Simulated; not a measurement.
# States layer by layer in Mg/Pt(100)

The density of states of Mg/Pt(100), projected onto the atoms of each layer (PBE, 6 × 6 k-points in the plane). Symbols along the top name the layers, the dashed line is the Fermi level. The brightest or darkest 1 % of values share one colour.

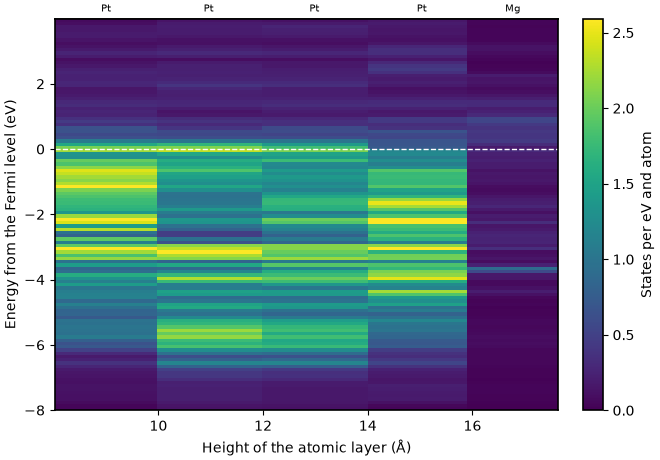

Within 1 eV of the Fermi level the Pt layer at 9.0 Å has the most states, 1.42 per eV and atom, and the Mg layer at 16.8 Å the fewest, 0.30. There is one Mg atom to 15.4 Å² of surface. Mg sits on the upper face alone, in hollows; whether it would rather sit elsewhere isn't told here. The lower face is bare. Spin–orbit coupling is left out.

Unless a measurement is named, the values are calculated.

Measured cost: 3.6 min on 4 threads of Arm Neoverse V1, shared host (relaxation of atoms and DOS, PBE, MgPt8, 18 atoms, k-mesh 6×6×1, cutoff 420 eV).
